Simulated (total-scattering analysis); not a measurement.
# Pair distribution function of water and ammonia

100 atoms of water and ammonia at 300 K were simulated by ab initio molecular dynamics, DFT, PBE, plane waves, PAW, Langevin thermostat, no spin, fixed volume, run in the unnamed code. The density is 0.89 g/cm³, the mean pressure 0.5 GPa. All curves are averages over 0.5 ps. That is long enough for bond lengths and angles, too short for slow changes of the network. It starts from the last frame of a classical run.

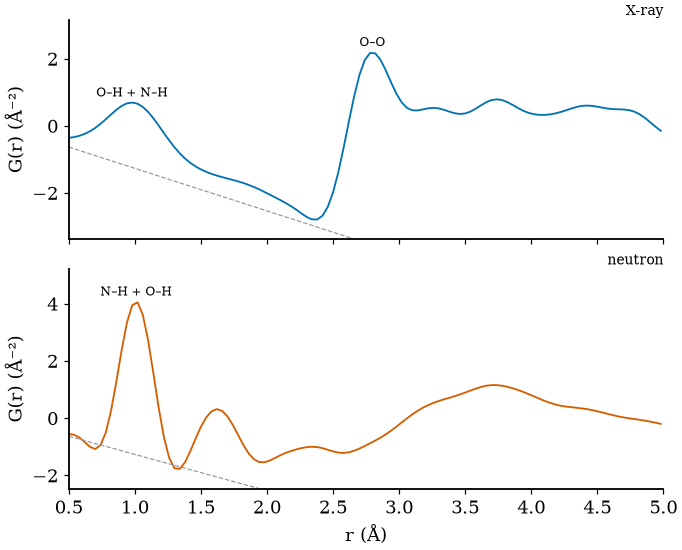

In the X-ray curve the peak at 0.98 Å comes mainly from O–H and N–H pairs together and that at 2.80 Å from O–O pairs. In the neutron curve the peak at 1.01 Å comes mainly from N–H and O–H pairs together. X-rays bring out O–O (28 % of their weight at Q = 0, 3 % for neutrons), neutrons H–H (48 % against 5 %). Hydrogen is taken as deuterium. The dashed line is −4πρ₀r, with 0.1010 atoms per Å³, which an ideal G(r) follows below the shortest distance between atoms. The curves include the broadening of a measurement up to Q = 20 Å⁻¹ with a Lorch window.

Cost of the run (unnamed code, dynamics stopped short of 864 steps, PBE, H7NO2, 100 atoms, k-mesh 1×1×1, cutoff 420 eV): 56 min of wall time on 4 threads of Intel Xeon Platinum 8259CL at 2.50GHz (Skylake/Cascade Lake), shared host.
